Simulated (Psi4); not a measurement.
# HSE06/def2-TZVPP run of KF (SMILES [F][K])

What is the vertical ionisation energy of KF at HSE06/def2-TZVPP? Input form: a Python script.

The results are computed with Psi4 1.11.

1 further run of the same task is left out (set aside as unsound or not needed).

### 1 The system as given

KF has 2 atoms, charge 0, and is taken as a singlet. SMILES: `[F][K]`. The coordinates come from a PBE0-D4/def2-TZVP relaxation.

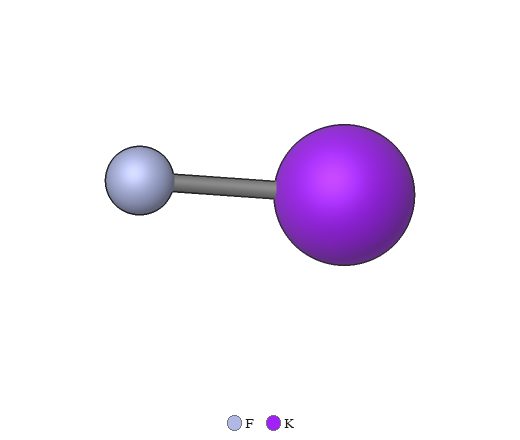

The structure, seen from a chosen angle (fluorine light blue, potassium purple).

### 2 A single-point energy at HSE06/def2-TZVPP

fk.py

```python
import psi4

psi4.set_memory('1600 MB')
psi4.set_num_threads(1)
psi4.set_output_file('run.log', False)

geom = psi4.geometry("""
0 1
F
K 1 2.188322
symmetry c1
""")

psi4.set_options({
    'reference': 'rks',
    'puream': True,
    'e_convergence': 1e-09,
    'd_convergence': 1e-08,
    'scf_type': 'pk',
    'dft_radial_points': 99,
    'dft_spherical_points': 590,
})

e_tot, wfn = psi4.energy("hse06/def2-TZVPP", molecule=geom, return_wfn=True)
psi4.oeprop(wfn, "DIPOLE", "MULLIKEN_CHARGES", "QUADRUPOLE")
print(f'hse06/def2-TZVPP energy: {e_tot:.10f} Eh')
for k, v in sorted(psi4.core.scalar_variables().items()):
    print(f'{k:45s} {v:18.10f}')
```

The run is started by

```console
python fk.py
```

run.log:

```text
h
    h
    h

    -----------------------------------------------------------------------

    Memory:     1.5 GiB
    Threads:    1
                ecpint, einsums, f̶o̶r̶t̶e̶, gauxc, gcp, g̶d̶m̶a̶, geometric, g̶p̶u̶_̶d̶f̶c̶c̶,
                i̶n̶t̶e̶g̶r̶a̶t̶o̶r̶x̶x̶, i̶p̶i̶, libefp, m̶d̶i̶, m̶p̶2̶d̶, m̶r̶c̶c̶, ooo,
                o̶p̶e̶n̶f̶e̶r̶m̶i̶o̶n̶p̶s̶i̶4̶, pcmsolver, p̶s̶i̶4̶f̶o̶c̶k̶c̶i̶, p̶s̶i̶x̶a̶s̶,
                p̶y̶e̶i̶n̶s̶u̶m̶s̶, r̶e̶s̶p̶, s̶i̶m̶i̶n̶t̶, s̶n̶s̶m̶p̶2̶,
                v̶2̶r̶d̶m̶_̶c̶a̶s̶s̶c̶f̶

   => Loading Basis Set <=

    Name: DEF2-TZVPP
    Role: ORBITAL
    Keyword: BASIS

         ---------------------------------------------------------
                                   SCF
                              RKS Reference
                        1 Threads,   1525 MiB Core
         ---------------------------------------------------------

  ==> Geometry <==

    Molecular point group: c1
    Full point group: C_inf_v

    Geometry (in Angstrom), charge = 0, multiplicity = 1:

       Center              X                  Y                   Z               Mass
    ------------   -----------------  -----------------  -----------------  -----------------
         F            0.000000000000     0.000000000000    -1.471049563618    18.998403162730
         K            0.000000000000     0.000000000000     0.717272436382    38.963706486400

  Running in c1 symmetry.

  Rotational constants: A = ************  B =      0.27564  C =      0.27564 [cm^-1]
  Rotational constants: A = ************  B =   8263.45312  C =   8263.45312 [MHz]
  Nuclear repulsion =   41.351000001174434

  Charge       = 0
  Multiplicity = 1
  Electrons    = 28
  Nalpha       = 14
  Nbeta        = 14

  ==> Algorithm <==

  SCF Algorithm Type is PK.
  DIIS enabled.
  MOM disabled.
  Fractional occupation disabled.
  Guess Type is SAD.
  Energy threshold   = 1.00e-09
  Density threshold  = 1.00e-08
  Integral threshold = 1.00e-12

  ==> Primary Basis <==

  Basis Set: DEF2-TZVPP
    Blend: DEF2-TZVPP
    Number of shells: 24
    Number of basis functions: 64
    Number of Cartesian functions: 72
    Spherical Harmonics?: true
    Max angular momentum: 3

  ==> DFT Potential <==

   => LibXC <=

    Version 7.1.2

   => Composite Functional: HSE06 <=

    HSE06 Hyb-GGA Exchange-Correlation Functional

    Deriv               =              1
    GGA                 =           TRUE
    Meta                =          FALSE

    Exchange Hybrid     =           TRUE
    MP2 Hybrid          =          FALSE

   => Exchange Functionals <=

    1.0000   short-range part of the PBE (default w=0 gives PBEh) [omega = 0.1100]
    -0.2500   short-range part of the PBE (default w=0 gives PBEh) [omega = 0.1100]

   => Exact (HF) Exchange <=

    -0.2500            HF,LR [omega = 0.1100]
    0.2500               HF

   => Correlation Functionals <=

    1.0000   Perdew, Burke & Ernzerhof

   => LibXC Density Thresholds  <==

    XC_HYB_GGA_XC_HSE06:  1.00E-15

   => Molecular Quadrature <=

    Radial Scheme          =       TREUTLER
    Pruning Scheme         =           NONE
    Nuclear Scheme         =       TREUTLER

    Blocking Scheme        =         OCTREE
    BS radius alpha        =              1
    Pruning alpha          =              1
    Radial Points          =             99
    Spherical Points       =            590
    Total Points           =         111387
    Total Blocks           =            945
    Max Points             =            256
    Max Functions          =             63
    Weights Tolerance      =       1.00E-15

  ==> Integral Setup <==

  Using in-core PK algorithm.
   Calculation information:
      Number of atoms:                   2
      Number of AO shells:              24
      Number of primitives:             51
      Number of atomic orbitals:        72
      Number of basis functions:        64

      Integral cutoff                 1.00e-12
      Number of threads:                 1

  Performing in-core PK
  Using 6492720 doubles for integral storage.
  We computed 41990 shell quartets total.
  Whereas there are 45150 unique shell quartets.

  Computing range-separated integrals for PK
  We computed 41990 wK shell quartets total.
  Whereas there are 45150 wK unique shell quartets.

  ==> DiskJK: Disk-Based J/K Matrices <==

    J tasked:                  Yes
    K tasked:                  Yes
    wK tasked:                 Yes
    Omega:               1.100E-01
    Memory [MiB]:              982
    Schwarz Cutoff:          1E-12

  Cached 100.0% of DFT collocation blocks in 0.159 [GiB].

  Minimum eigenvalue in the overlap matrix is 1.7308986773E-02.
  Reciprocal condition number of the overlap matrix is 4.9546338234E-03.
    Using symmetric orthogonalization.

  ==> Pre-Iterations <==

  SCF Guess: Superposition of Atomic Densities via on-the-fly atomic UHF (no occupation information).

   -------------------------
    Irrep   Nso     Nmo
   -------------------------
     A         64      64
   -------------------------
    Total      64      64
   -------------------------

  ==> Iterations <==

                        Total Energy        Delta E     RMS |[F,P]|

   @RKS iter SAD:  -699.12048482407886   -6.99120e+02   0.00000e+00
   @RKS iter   1:  -699.45850049139096   -3.38016e-01   1.05269e-02 DIIS/ADIIS
   @RKS iter   2:  -690.64708482888079    8.81142e+00   4.96898e-02 DIIS/ADIIS
   @RKS iter   3:  -699.55494801417206   -8.90786e+00   7.73346e-03 DIIS/ADIIS
   @RKS iter   4:  -699.61889720799877   -6.39492e-02   7.63785e-04 DIIS/ADIIS
   @RKS iter   5:  -699.61965739469872   -7.60187e-04   3.46064e-04 DIIS/ADIIS
   @RKS iter   6:  -699.61981426003911   -1.56865e-04   3.23338e-05 DIIS
   @RKS iter   7:  -699.61981584218825   -1.58215e-06   4.31183e-06 DIIS
   @RKS iter   8:  -699.61981587114872   -2.89605e-08   9.93488e-07 DIIS
   @RKS iter   9:  -699.61981587252558   -1.37686e-09   1.39125e-07 DIIS
   @RKS iter  10:  -699.61981587255002   -2.44427e-11   1.26399e-08 DIIS
   @RKS iter  11:  -699.61981587255138   -1.36424e-12   1.42196e-10 DIIS
  Energy and wave function converged.

  ==> Post-Iterations <==

   Electrons on quadrature grid:
      Ntotal   =   28.0000003872 ; deviation = 3.872e-07

    Orbital Energies [Eh]
    ---------------------

    Doubly Occupied:

       1A   -129.959741     2A    -24.525300     3A    -13.249280
       4A    -10.559206     5A    -10.559206     6A    -10.558270
       7A     -1.369479     8A     -0.949659     9A     -0.728044
      10A     -0.728044    11A     -0.713373    12A     -0.217264
      13A     -0.216365    14A     -0.216365

    Virtual:

      15A     -0.048539    16A      0.017185    17A      0.017185
      18A      0.031750    19A      0.048420    20A      0.079229
      21A      0.079229    22A      0.110450    23A      0.110450
      24A      0.147326    25A      0.263180    26A      0.263180
      27A      0.270451    28A      0.270451    29A      0.291145
      30A      0.619334    31A      0.619334    32A      0.665949
      33A      0.726309    34A      0.758787    35A      0.758787
      36A      0.864796    37A      1.138976    38A      1.138976
      39A      1.148462    40A      1.148462    41A      1.151699
      42A      1.219653    43A      2.138832    44A      2.138834
      45A      2.186411    46A      2.186411    47A      2.371930
      48A      3.409181    49A      3.411921    50A      3.411921
      51A      3.943428    52A      7.075472    53A      7.075473
      54A      7.075834    55A      7.075834    56A      7.079467
      57A      7.079653    58A      7.079653    59A      8.465724
      60A      8.465761    61A      8.494891    62A      8.494891
      63A      8.597754    64A     56.812724

    Final Occupation by Irrep:
              A
    DOCC [    14 ]
    NA   [    14 ]
    NB   [    14 ]

  @RKS Final Energy:  -699.61981587255138

   => Energetics <=

    Nuclear Repulsion Energy =             41.3510000011744339
    One-Electron Energy =               -1048.9425911964626721
    Two-Electron Energy =                 341.5028647130804984
    DFT Exchange-Correlation Energy =     -33.5310893903437588
    Empirical Dispersion Energy =           0.0000000000000000
    VV10 Nonlocal Energy =                  0.0000000000000000
    Total Energy =                       -699.6198158725514986

Computation Completed

Properties will be evaluated at   0.000000,   0.000000,   0.000000 [a0]

Properties computed using the SCF density matrix

 Multipole Moments:

 ------------------------------------------------------------------------------------
     Multipole            Electronic (a.u.)      Nuclear  (a.u.)        Total (a.u.)
 ------------------------------------------------------------------------------------

 L = 1.  Multiply by 2.5417464519 to convert [e a0] to [Debye]
 Dipole X            :          0.0000000            0.0000000            0.0000000
 Dipole Y            :          0.0000000            0.0000000            0.0000000
 Dipole Z            :          2.6243415            0.7345937            3.3589351
 Magnitude           :                                                    3.3589351

 ------------------------------------------------------------------------------------

	total time  =         14 seconds =       0.23 minutes

Properties will be evaluated at   0.000000,   0.000000,   0.000000 [a0]
OEProp: No title given, name of density matrix used for the following properties is 'SCF density'

 Multipole Moments:

 ------------------------------------------------------------------------------------
     Multipole            Electronic (a.u.)      Nuclear  (a.u.)        Total (a.u.)
 ------------------------------------------------------------------------------------

 L = 1.  Multiply by 2.5417464519 to convert [e a0] to [Debye]
 Dipole X            :          0.0000000            0.0000000            0.0000000
 Dipole Y            :          0.0000000            0.0000000            0.0000000
 Dipole Z            :          2.6243415            0.7345937            3.3589351
 Magnitude           :                                                    3.3589351

 L = 2.  Multiply by 1.3450342976 to convert [e a0^2] to [Debye ang]
 Quadrupole XX       :        -11.9338495            0.0000000          -11.9338495
 Quadrupole XY       :          0.0000000            0.0000000            0.0000000
 Quadrupole XZ       :          0.0000000            0.0000000            0.0000000
 Quadrupole YY       :        -11.9338495            0.0000000          -11.9338495
 Quadrupole YZ       :          0.0000000            0.0000000            0.0000000
 Quadrupole ZZ       :       -121.3673479          104.4572051          -16.9101428
 Traceless XX        :         36.4778328          -34.8190684            1.6587645
 Traceless YY        :         36.4778328          -34.8190684            1.6587645
 Traceless ZZ        :        -72.9556656           69.6381367           -3.3175289

 ------------------------------------------------------------------------------------
  Mulliken Charges: (a.u.)
   Center  Symbol    Alpha    Beta     Spin     Total
       1     F     4.87513  4.87513  0.00000 -0.75027
       2     K     9.12487  9.12487  0.00000  0.75027

   Total alpha = 14.00000, Total beta = 14.00000, Total charge =  0.00000
```

The script printed:

```text
hse06/def2-TZVPP energy: -699.6198158726 Eh
CURRENT ENERGY                                   -699.6198158726
CURRENT REFERENCE ENERGY                         -699.6198158726
DD SOLVATION ENERGY                                 0.0000000000
DFT FUNCTIONAL TOTAL ENERGY                      -699.6198158726
DFT TOTAL ENERGY                                 -699.6198158726
DFT VV10 ENERGY                                     0.0000000000
DFT XC ENERGY                                     -33.5310893903
GRID ELECTRONS ALPHA                               14.0000001936
GRID ELECTRONS BETA                                14.0000001936
GRID ELECTRONS TOTAL                               28.0000003872
NUCLEAR REPULSION ENERGY                           41.3510000012
ONE-ELECTRON ENERGY                             -1048.9425911965
PCM POLARIZATION ENERGY                             0.0000000000
PE ENERGY                                           0.0000000000
SCF ITERATION ENERGY                             -699.6198158726
SCF ITERATIONS                                     11.0000000000
SCF TOTAL ENERGY                                 -699.6198158726
TWO-ELECTRON ENERGY                               341.5028647131
XC GRID RADIAL POINTS                              99.0000000000
XC GRID SPHERICAL POINTS                          590.0000000000
XC GRID TOTAL POINTS                           111387.0000000000
```

Run time: 15 s. Hardware: 1 thread of Intel Xeon Platinum 8259CL at 2.50GHz (Skylake/Cascade Lake), shared host; peak memory 0.45 GiB.

(Continued in part 2 of 2.)
